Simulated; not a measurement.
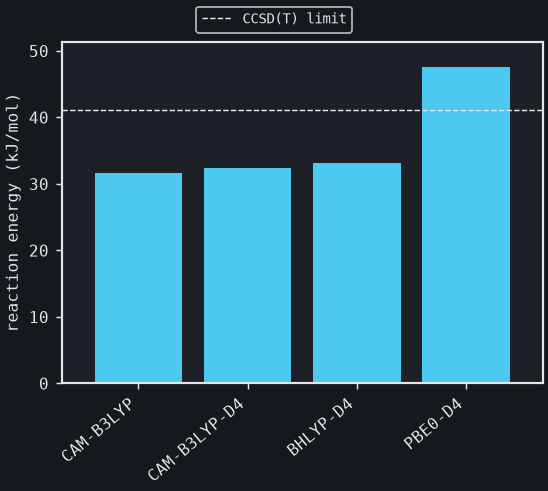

Electronic reaction energy of SiPH₅Se (P[SiH2][SeH]) + SiNH₅ (N[SiH3]) → SiPNH₆ ([SiH3]NP) + SiH₄Se ([SiH3][SeH]) (SMILES in brackets) at several levels (functionals in def2-TZVPP unless a basis is named), isolated molecules at PBE0-D4 triple-zeta geometries, minima by their frequencies, no zero-point or thermal terms. The line is frozen-core CCSD(T) at the basis limit (MP2 extrapolated from triple and quadruple zeta, plus CCSD(T) less MP2 in a smaller set). No dispersion term is added to CAM-B3LYP.

Q: What range do the values span, the line included?

A: From 31.7 kJ/mol (CAM-B3LYP) to 47.6 kJ/mol (PBE0-D4).

Q: Give the values.

A:
```
        level  kJ/mol  less CCSD(T) limit
    CAM-B3LYP    31.7                −9.5
 CAM-B3LYP-D4    32.4                −8.8
     BHLYP-D4    33.1                −8.1
      PBE0-D4    47.6                 6.4
CCSD(T) limit    41.1                 0.0
```

Caveats: no scalar relativity up to krypton; outer-core shells are correlated without core-valence functions, which makes the correlated values less sure.
